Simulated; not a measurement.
Geometry relaxation of C₂H₁₀OSi (part 1 of 2)

- system: C₂H₁₀OSi
- method: RKS B3LYP-D4/def2-SVP

The input holds or restrains some coordinates. It belongs to a series of runs on one base structure; here: pulled along the bonds that form and break, towards end B. Figures and captions count atoms from 1; the log counts them from 0 in places.

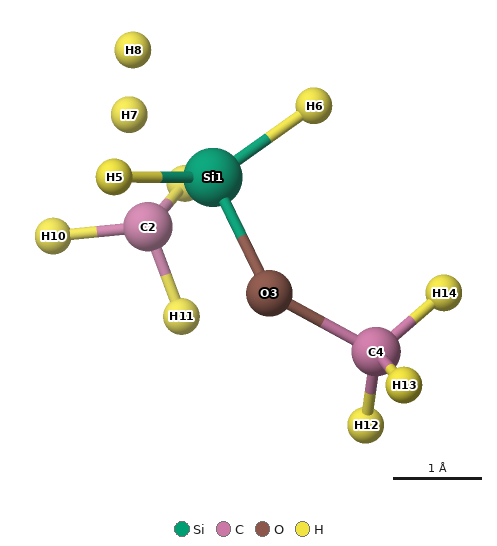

Figure 1. The input geometry (ball-and-stick view, seen at a tilt; atoms are numbered from 1 in the order of the input). Bond lengths as drawn: C–H 1.09 Å, C–O 1.39 Å, H–Si 1.44 to 1.45 Å and O–Si 1.64 Å.

### Results in brief

- outcome: converged under the restraints of the input
- total energy: −12157.5213 eV
- mean-field energy: −12157.1582 eV
- largest force (length of the vector) at the end, held atoms and coordinates included: 1.161 eV/Å
- hardware: 2 threads of Arm Neoverse V1, 24 GiB of memory available, shared host
- wall time: 72 s (CPU time 2.3 min)
- peak memory: 0.23 GiB

### Input file
```yaml
crystal:
  periodic: [false, false, false]
  atoms:
    - { symbol: Si, position_ang: [0.0127, 0.8526, 0.3615] }
    - { symbol: C, position_ang: [1.167, -0.8834, 0.9657] }
    - { symbol: O, position_ang: [-0.3836, 0.6996, -1.2191] }
    - { symbol: C, position_ang: [-1.3559, -0.0478, -1.8832] }
    - { symbol: H, position_ang: [0.9491, 1.9087, 0.0805] }
    - { symbol: H, position_ang: [-1.2397, 0.6421, 1.0629] }
    - { symbol: H, position_ang: [0.9652, 0.2197, 1.8146] }
    - { symbol: H, position_ang: [0.6407, 1.0941, 2.1172] }
    - { symbol: H, position_ang: [0.7767, -1.5147, 1.7643] }
    - { symbol: H, position_ang: [2.2417, -0.7402, 1.0791] }
    - { symbol: H, position_ang: [1.066, -1.4925, 0.0625] }
    - { symbol: H, position_ang: [-0.925, -0.9884, -2.2388] }
    - { symbol: H, position_ang: [-1.7145, 0.5261, -2.7408] }
    - { symbol: H, position_ang: [-2.2006, -0.2757, -1.2267] }
basis:
  gaussian: { orbitals: def2-SVP }
hamiltonian:
  xc: b3lyp
  dispersion: d4
relax:
  f_tol: 0.15
  max_steps: 25
  restrain:
    - { distance: [0, 7], at: 1.42, k: 30.0 }
    - { distance: [6, 1], at: 1.07, k: 30.0 }
    - { distance: [0, 1], at: 3.17, k: 30.0 }
    - { distance: [6, 7], at: 1.92, k: 30.0 }
```

Run as:
```bash
dft run input.yaml --threads 2 --pin off --max-ram 3072MiB --backend cpu --events-out ev --progress --plain --runs-dir out
```

### The program's output
```
The last accepted step is kept in [file] (removed where the run ends without a failure and the disk answers)
Engine: dft, aarch64-unknown-linux-gnu
Functional definition: B3LYP
  parameter a0 = 0.2
  parameter ax = 0.72
  parameter ac = 0.81
  exchange = (1 - a0 - ax)*slater_x + ax*b88_x + a0*exact_x
  correlation = (1 - ac)*vwn_rpa_c + ac*lyp_c
1187 factors; integrals over basis functions are off by at most 4.0e-4 eV
mean field evaluation 1: about -12145.5242 eV, gradient 6.3e1 eV
mean field evaluation 2: about -12135.7246 eV, gradient 9.1e1 eV
mean field evaluation 4: about -12154.2005 eV, gradient 5.2e0 eV
mean field evaluation 8: about -12154.2723 eV, gradient 5.1e-2 eV
mean field -12154.27234640 eV, -446.6612702684 hartree, gradient 2.4e-5 eV, S^2 0.000000; 0 other end points of the search recorded, 0 dependent functions left out
the calculation of the forces begins
reference -12154.27260968 eV, -446.6612799440 hartree; 22, 22 occupied and 88, 88 virtual orbitals, 1187 factors
relax step   1: F+E_penalty+E_count = -12154.67484055 eV  Δ(F+E_penalty+E_count) = +0.000e0 eV  max|allowed force component| = 2.610e0 eV/Å  E_restraint = 33.09855032 eV  max|allowed force component, restraints' pulls added| = 3.044e1 eV/Å  Δτ_max = 0.0000 Å  (24 SCF iters, accepted)
  distance Si 0 - H 7 = 1.8802 Å
  distance H 6 - C 1 = 1.4065 Å
  distance Si 0 - C 1 = 2.1705 Å
  distance H 6 - H 7 = 0.9805 Å
these checks for a lower state are left out or cut short: starts, cluster_reference, orbital_swaps, neighbouring_geometries, increment
1188 factors; integrals over basis functions are off by at most 9.8e-4 eV
mean field evaluation 16: about -12152.2803 eV, gradient 1.3e1 eV
mean field -12153.38130847 eV, -446.6285252284 hartree, gradient 6.4e-5 eV, S^2 0.000000; 0 other end points of the search recorded, 0 dependent functions left out
[... from here on the field's lines of each further geometry are left out, up to the last ...]
relax step   2: F+E_penalty+E_count = -12153.76585808 eV  Δ(F+E_penalty+E_count) = +9.090e-1 eV  max|allowed force component| = 1.820e0 eV/Å  E_restraint = 15.99949870 eV  max|allowed force component, restraints' pulls added| = 2.041e1 eV/Å  Δτ_max = 0.1950 Å  (30 SCF iters, accepted)
relax step   3: F+E_penalty+E_count = -12153.62876047 eV  Δ(F+E_penalty+E_count) = +1.371e-1 eV  max|allowed force component| = 2.774e0 eV/Å  E_restraint = 4.85983118 eV  max|allowed force component, restraints' pulls added| = 1.011e1 eV/Å  Δτ_max = 0.1949 Å  (30 SCF iters, accepted)
relax step   4: F+E_penalty+E_count = -12154.12771630 eV  Δ(F+E_penalty+E_count) = -4.990e-1 eV  max|allowed force component| = 2.266e0 eV/Å  E_restraint = 0.26595007 eV  max|allowed force component, restraints' pulls added| = 2.112e0 eV/Å  Δτ_max = 0.1948 Å  (29 SCF iters, accepted)
relax step   5: F+E_penalty+E_count = -12155.05513816 eV  Δ(F+E_penalty+E_count) = -9.274e-1 eV  max|allowed force component| = 1.865e0 eV/Å  E_restraint = 0.06413967 eV  max|allowed force component, restraints' pulls added| = 1.399e0 eV/Å  Δτ_max = 0.1948 Å  (28 SCF iters, accepted)
relax step   6: F+E_penalty+E_count = -12155.58085253 eV  Δ(F+E_penalty+E_count) = -5.257e-1 eV  max|allowed force component| = 1.784e0 eV/Å  E_restraint = 0.05076571 eV  max|allowed force component, restraints' pulls added| = 1.143e0 eV/Å  Δτ_max = 0.1950 Å  (28 SCF iters, accepted)
relax step   7: F+E_penalty+E_count = -12156.04956838 eV  Δ(F+E_penalty+E_count) = -4.687e-1 eV  max|allowed force component| = 1.423e0 eV/Å  E_restraint = 0.03736104 eV  max|allowed force component, restraints' pulls added| = 9.093e-1 eV/Å  Δτ_max = 0.1951 Å  (28 SCF iters, accepted)
relax step   8: F+E_penalty+E_count = -12156.48601497 eV  Δ(F+E_penalty+E_count) = -4.364e-1 eV  max|allowed force component| = 1.348e0 eV/Å  E_restraint = 0.04994114 eV  max|allowed force component, restraints' pulls added| = 6.410e-1 eV/Å  Δτ_max = 0.1950 Å  (27 SCF iters, accepted)
relax step   9: F+E_penalty+E_count = -12156.88058234 eV  Δ(F+E_penalty+E_count) = -3.946e-1 eV  max|allowed force component| = 1.486e0 eV/Å  E_restraint = 0.06415800 eV  max|allowed force component, restraints' pulls added| = 4.871e-1 eV/Å  Δτ_max = 0.1950 Å  (27 SCF iters, accepted)
relax step  10: F+E_penalty+E_count = -12157.10718997 eV  Δ(F+E_penalty+E_count) = -2.266e-1 eV  max|allowed force component| = 1.521e0 eV/Å  E_restraint = 0.05740591 eV  max|allowed force component, restraints' pulls added| = 2.801e-1 eV/Å  Δτ_max = 0.2000 Å  (27 SCF iters, accepted)
relax step  11: F+E_penalty+E_count = -12157.18980528 eV  Δ(F+E_penalty+E_count) = -8.262e-2 eV  max|allowed force component| = 1.496e0 eV/Å  E_restraint = 0.05903740 eV  max|allowed force component, restraints' pulls added| = 7.205e-1 eV/Å  Δτ_max = 0.1952 Å  (26 SCF iters, accepted)
relax step  12: F+E_penalty+E_count = -12157.25503518 eV  Δ(F+E_penalty+E_count) = -6.523e-2 eV  max|allowed force component| = 1.580e0 eV/Å  E_restraint = 0.05789082 eV  max|allowed force component, restraints' pulls added| = 5.843e-1 eV/Å  Δτ_max = 0.1934 Å  (25 SCF iters, accepted)
relax step  13: F+E_penalty+E_count = -12157.30439859 eV  Δ(F+E_penalty+E_count) = -4.936e-2 eV  max|allowed force component| = 1.297e0 eV/Å  E_restraint = 0.04418845 eV  max|allowed force component, restraints' pulls added| = 4.708e-1 eV/Å  Δτ_max = 0.2000 Å  (25 SCF iters, accepted)
relax step  14: F+E_penalty+E_count = -12157.36409190 eV  Δ(F+E_penalty+E_count) = -5.969e-2 eV  max|allowed force component| = 1.459e0 eV/Å  E_restraint = 0.04686982 eV  max|allowed force component, restraints' pulls added| = 5.353e-1 eV/Å  Δτ_max = 0.1942 Å  (25 SCF iters, accepted)
relax step  15: F+E_penalty+E_count = -12157.41996187 eV  Δ(F+E_penalty+E_count) = -5.587e-2 eV  max|allowed force component| = 1.037e0 eV/Å  E_restraint = 0.02723787 eV  max|allowed force component, restraints' pulls added| = 2.568e-1 eV/Å  Δτ_max = 0.2000 Å  (26 SCF iters, accepted)
relax step  16: F+E_penalty+E_count = -12157.45527771 eV  Δ(F+E_penalty+E_count) = -3.532e-2 eV  max|allowed force component| = 8.964e-1 eV/Å  E_restraint = 0.02823825 eV  max|allowed force component, restraints' pulls added| = 3.303e-1 eV/Å  Δτ_max = 0.1994 Å  (25 SCF iters, accepted)
relax step  17: F+E_penalty+E_count = -12157.47772018 eV  Δ(F+E_penalty+E_count) = -2.244e-2 eV  max|allowed force component| = 9.103e-1 eV/Å  E_restraint = 0.03551445 eV  max|allowed force component, restraints' pulls added| = 5.472e-1 eV/Å  Δτ_max = 0.1915 Å  (25 SCF iters, accepted)
relax step  18: F+E_penalty+E_count = -12157.48140099 eV  Δ(F+E_penalty+E_count) = -3.681e-3 eV  max|allowed force component| = 8.750e-1 eV/Å  E_restraint = 0.01622505 eV  max|allowed force component, restraints' pulls added| = 2.246e-1 eV/Å  Δτ_max = 0.1044 Å  (23 SCF iters, accepted)
relax step  19: F+E_penalty+E_count = -12157.48271125 eV  Δ(F+E_penalty+E_count) = -1.310e-3 eV  max|allowed force component| = 9.776e-1 eV/Å  E_restraint = 0.01834909 eV  max|allowed force component, restraints' pulls added| = 3.307e-1 eV/Å  Δτ_max = 0.2000 Å  (26 SCF iters, rejected (line search))
relax step  20: F+E_penalty+E_count = -12157.49659478 eV  Δ(F+E_penalty+E_count) = -1.519e-2 eV  max|allowed force component| = 8.203e-1 eV/Å  E_restraint = 0.01871707 eV  max|allowed force component, restraints' pulls added| = 1.210e-1 eV/Å  Δτ_max = 0.0974 Å  (25 SCF iters, accepted)
relax step  21: F+E_penalty+E_count = -12157.50780068 eV  Δ(F+E_penalty+E_count) = -1.121e-2 eV  max|allowed force component| = 7.706e-1 eV/Å  E_restraint = 0.02402584 eV  max|allowed force component, restraints' pulls added| = 2.521e-1 eV/Å  Δτ_max = 0.0966 Å  (22 SCF iters, accepted)
relax step  22: F+E_penalty+E_count = -12157.51157868 eV  Δ(F+E_penalty+E_count) = -3.778e-3 eV  max|allowed force component| = 7.701e-1 eV/Å  E_restraint = 0.02368121 eV  max|allowed force component, restraints' pulls added| = 2.580e-1 eV/Å  Δτ_max = 0.0855 Å  (23 SCF iters, accepted)
relax step  23: F+E_penalty+E_count = -12157.51420035 eV  Δ(F+E_penalty+E_count) = -2.622e-3 eV  max|allowed force component| = 7.998e-1 eV/Å  E_restraint = 0.02152008 eV  max|allowed force component, restraints' pulls added| = 1.724e-1 eV/Å  Δτ_max = 0.0810 Å  (22 SCF iters, accepted)
relax step  24: F+E_penalty+E_count = -12157.51794644 eV  Δ(F+E_penalty+E_count) = -3.746e-3 eV  max|allowed force component| = 7.420e-1 eV/Å  E_restraint = 0.02064235 eV  max|allowed force component, restraints' pulls added| = 1.646e-1 eV/Å  Δτ_max = 0.1646 Å  (25 SCF iters, accepted)
the calculation of the forces begins
reference -12157.15824192 eV, -446.7673249727 hartree; 22, 22 occupied and 88, 88 virtual orbitals, 1187 factors
relax step  25: F+E_penalty+E_count = -12157.52100217 eV  Δ(F+E_penalty+E_count) = -3.056e-3 eV  max|allowed force component| = 8.402e-1 eV/Å  E_restraint = 0.01948478 eV  max|allowed force component, restraints' pulls added| = 1.386e-1 eV/Å  Δτ_max = 0.0750 Å  (22 SCF iters, accepted)
```

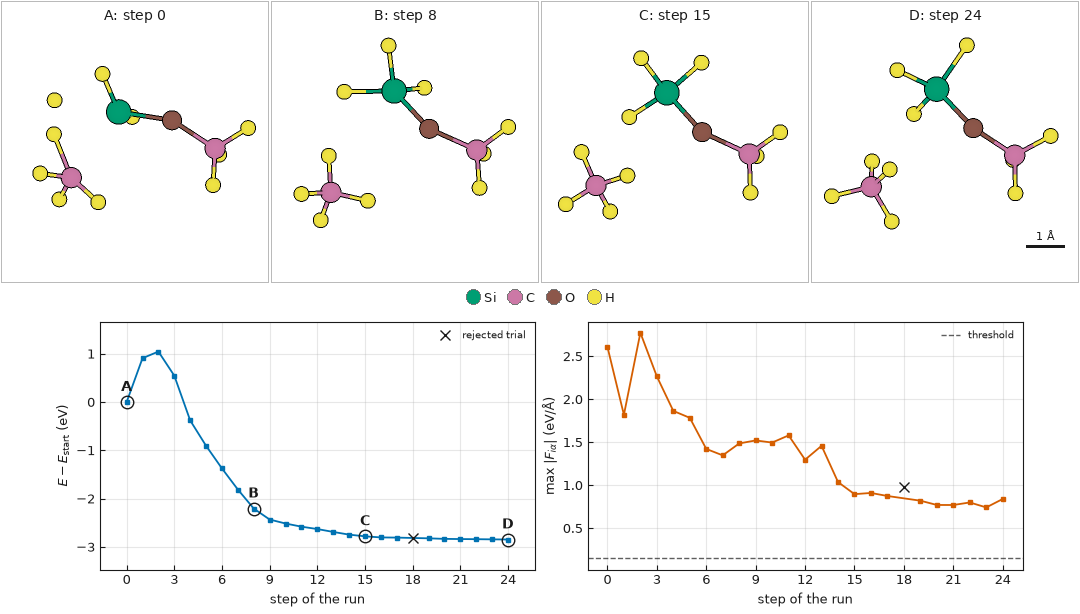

Figure 2. Frames of the restrained relaxation (ball-and-stick view, seen at a tilt) above the curves, on which the letters mark them (the first geometry is step 0 here and step 1 in the log).

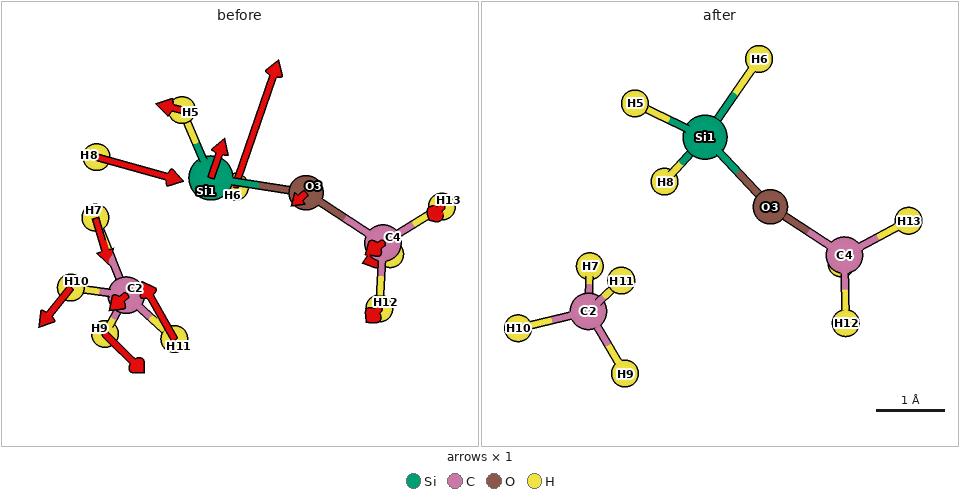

Figure 3. Before (left) and after (right) the restrained relaxation, at one scale (ball-and-stick view, seen at a tilt). The red arrows give the displacements, at true length. Over 24 geometry steps the energy falls by 2.846 eV. Largest force component: 2.6 eV/Å at the start, 0.84 eV/Å at the end. The line search rejected the trial step at point 18 (counted from 0) and went back. H6 moves most after the best rigid fit: 2.15 Å. By element the largest moves are H 2.15 Å, Si 0.65 Å, C 0.44 Å, O 0.32 Å. Distances before and after: Si1–H8 1.880 → 1.448 Å, C2–H7 1.406 → 1.086 Å, Si1–H6 1.451 → 1.499 Å, Si1–H5 1.439 → 1.484 Å. New bonds form: C2–H7 (1.41 → 1.09 Å), Si1–H8 (1.88 → 1.45 Å). Among the angles that change: H7–C2–H11 157.2° → 111.0°, H5–Si1–H6 139.7° → 108.8°, H7–C2–H9 87.7° → 108.7°. (Atoms are counted from 1 in the order of the input.)

```
  distance Si 0 - H 7 = 1.4477 Å
  distance H 6 - C 1 = 1.0857 Å
  distance Si 0 - C 1 = 3.1843 Å
  distance H 6 - H 7 = 1.9291 Å
1187 factors; integrals over basis functions are off by at most 6.5e-4 eV
mean field -12157.15797429 eV, -446.7673151374 hartree, gradient 5.2e-5 eV, S^2 0.000000; 1 other end points of the search recorded, 0 dependent functions left out
the calculation of the forces begins
reference -12157.15824192 eV, -446.7673249727 hartree; 22, 22 occupied and 88, 88 virtual orbitals, 1187 factors
Total energy: -12157.52126980 eV, -446.7806660013 hartree
Atom 0 at    -0.323117     1.432146     0.351901 Å, force    -0.055159     0.840156    -0.799551 eV/Å
Atom 1 at     1.576619    -1.046427     0.974249 Å, force     0.531059    -0.555156    -0.221763 eV/Å
Atom 2 at    -0.281775     0.484008    -1.017227 Å, force    -0.105232    -0.109018    -0.011747 eV/Å
Atom 3 at    -1.354345    -0.299607    -1.496991 Å, force    -0.031254     0.027710     0.017771 eV/Å
Atom 4 at     1.021223     2.043549     0.494552 Å, force     0.007046    -0.020427     0.017764 eV/Å
Atom 5 at    -1.337266     2.524585     0.194676 Å, force    -0.002508    -0.015750     0.009643 eV/Å
Atom 6 at     0.894360    -0.469961     1.591417 Å, force    -0.042932     0.078858     0.210745 eV/Å
Atom 7 at    -0.665066     0.663996     1.530385 Å, force    -0.385866    -0.311106     0.666408 eV/Å
Atom 8 at     1.091647    -1.999312     0.705600 Å, force     0.041665     0.054121     0.020967 eV/Å
Atom 9 at     2.497933    -1.255798     1.541369 Å, force    -0.057791     0.000495    -0.035373 eV/Å
Atom 10 at     1.823518    -0.505291     0.049126 Å, force    -0.037443    -0.040658     0.116919 eV/Å
Atom 11 at    -0.958618    -1.255787    -1.886767 Å, force    -0.048543     0.102035     0.020857 eV/Å
Atom 12 at    -1.880743     0.222784    -2.321714 Å, force     0.048358    -0.086299     0.100073 eV/Å
Atom 13 at    -2.104570    -0.538684    -0.710875 Å, force     0.138601     0.035039    -0.112714 eV/Å
Dipole moment:    -0.209153    -0.124364     0.019598 e Å
```

### Trajectory as extended XYZ (Å, eV, eV/Å), 25 frames, from step=1 to step=25
```
14
Properties=species:S:1:pos:R:3:forces:R:3 step=1 energy=-12154.67484
Si    0.0127    0.8526    0.3615    1.5164  -2.1084   0.5000
C     1.1670   -0.8834    0.9657   -0.6035  -0.3554  -1.9491
O    -0.3836    0.6996   -1.2191   -0.2306  -0.0286  -1.2343
C    -1.3559   -0.0478   -1.8832    0.3095   0.1730   0.2822
H     0.9491    1.9087    0.0805    0.5473   0.6974   0.5582
H    -1.2397    0.6421    1.0629   -0.4963   0.1368   0.5476
H     0.9652    0.2197    1.8146   -1.0170   2.6099   0.8516
H     0.6407    1.0941    2.1172    0.4276  -0.4432   0.6308
H     0.7767   -1.5147    1.7643   -0.1722  -0.1057   0.4230
H     2.2417   -0.7402    1.0791    0.4009   0.1476   0.1408
H     1.0660   -1.4925    0.0625   -0.0341  -0.2520  -0.4034
H    -0.9250   -0.9884   -2.2388    0.0122  -0.3693  -0.2072
H    -1.7145    0.5261   -2.7408   -0.2075   0.0622  -0.3098
H    -2.2006   -0.2757   -1.2267   -0.4529  -0.1644   0.1694
14
Properties=species:S:1:pos:R:3:forces:R:3 step=2 energy=-12153.76586
Si   -0.0453    0.9948    0.3956    1.3322  -1.5815   1.2282
C     1.2436   -0.9910    1.0137   -1.0974   1.5212  -0.9599
O    -0.3836    0.7073   -1.2136    0.0654   0.0222  -0.3031
C    -1.3534   -0.0471   -1.8795    0.1250   0.1717   0.2843
H     0.9611    1.9297    0.0857    1.0496   1.1424  -0.2852
H    -1.2544    0.6473    1.0744   -1.1883  -0.2281   0.2922
H     1.0191    0.0496    1.7359   -1.2602   1.0920  -1.5403
H     0.5443    1.2339    2.0639   -0.0494  -0.1862  -0.0608
H     0.7743   -1.5346    1.7860   -0.0689  -1.5225   1.3322
H     2.2689   -0.7444    1.0863    1.8198  -0.4962   0.3861
H     1.0701   -1.5031    0.0591   -0.3153   0.4339  -0.1881
H    -0.9250   -0.9911   -2.2396    0.0430  -0.2341  -0.1219
H    -1.7155    0.5256   -2.7425   -0.1249   0.0063  -0.1796
H    -2.2044   -0.2767   -1.2257   -0.3307  -0.1409   0.1158
14
Properties=species:S:1:pos:R:3:forces:R:3 step=3 energy=-12153.62876
Si   -0.1075    1.1590    0.4512    0.8233  -1.3862   0.5632
C     1.3203   -1.0917    1.0683   -1.3413   1.7548  -1.2430
O    -0.3784    0.7099   -1.1948    0.2141   0.2212   0.6646
C    -1.3507   -0.0444   -1.8731    0.1780   0.1656   0.4482
H     0.9819    1.9522    0.0730    1.1908   1.5369  -0.9878
H    -1.2797    0.6409    1.0770   -1.7964  -0.2734  -0.0196
H     1.0725   -0.1200    1.6562   -1.2464   0.6454  -2.0438
H     0.4426    1.3559    1.9798   -0.2727   0.0556  -0.2506
H     0.7769   -1.5702    1.8139    0.0309  -2.5194   1.8824
H     2.3082   -0.7595    1.0958    2.7740  -0.9996   0.5172
H     1.0616   -1.4867    0.0599   -0.3232   1.0001   0.4539
H    -0.9243   -0.9923   -2.2399    0.0379  -0.0876  -0.0304
H    -1.7156    0.5255   -2.7429   -0.0148   0.0076  -0.0383
H    -2.2080   -0.2784   -1.2245   -0.2541  -0.1211   0.0839
14
Properties=species:S:1:pos:R:3:forces:R:3 step=4 energy=-12154.12772
Si   -0.1816    1.3290    0.5052    0.5139  -1.7217  -2.2663
C     1.4022   -1.1965    1.1285   -1.4879   1.2633  -1.9608
O    -0.3738    0.7222   -1.1522    0.1041   0.4082   0.9852
C    -1.3426   -0.0359   -1.8485    0.1500   0.1560   0.4538
H     1.0488    2.0614   -0.0079   -0.6519   0.6050  -0.3434
H    -1.4108    0.6313    1.0656   -0.6773   0.5936  -0.5818
H     1.0937   -0.2451    1.5563   -1.1280   1.4514  -0.8083
H     0.3270    1.4592    1.8618    0.4234   0.0817   1.4508
H     0.8298   -1.6975    1.8657    0.5030  -2.1115   1.1556
H     2.4085   -0.8587    1.1238    1.9477  -1.2954   0.4419
H     1.0412   -1.4292    0.0817    0.2315   0.5175   1.0941
H    -0.9199   -0.9854   -2.2311    0.0833   0.0772   0.1387
H    -1.7077    0.5274   -2.7304    0.1061   0.0404   0.1492
H    -2.2152   -0.2820   -1.2188   -0.1180  -0.0657   0.0912
14
Properties=species:S:1:pos:R:3:forces:R:3 step=5 energy=-12155.05514
Si   -0.1886    1.3830    0.4720   -0.9176  -1.8647  -1.2845
C     1.4251   -1.2161    1.1577   -0.9268   0.8153  -1.1818
O    -0.3636    0.7439   -1.1356    0.1184   0.0100   0.5063
C    -1.3341   -0.0257   -1.8123    0.2124   0.0387   0.1540
H     0.9203    2.1461   -0.0504    0.3633   1.3995  -0.5393
H    -1.4895    0.7498    0.9607   -0.4816   0.7813  -0.3614
H     1.0499   -0.2369    1.4721   -0.2910   0.4294  -0.1302
H     0.2939    1.4927    1.8553    0.4612  -0.2176   1.0316
H     0.9415   -1.8549    1.8922    0.5482  -0.7763   0.2229
H     2.4966   -1.0273    1.1628    0.4685  -0.7996   0.2560
H     1.0604   -1.4341    0.1166    0.3418   0.0542   0.8083
H    -0.9039   -0.9720   -2.1971    0.0442   0.0791   0.1750
H    -1.6945    0.5312   -2.7013    0.0769   0.0290   0.1803
H    -2.2136   -0.2796   -1.1930   -0.0179   0.0217   0.1628
```
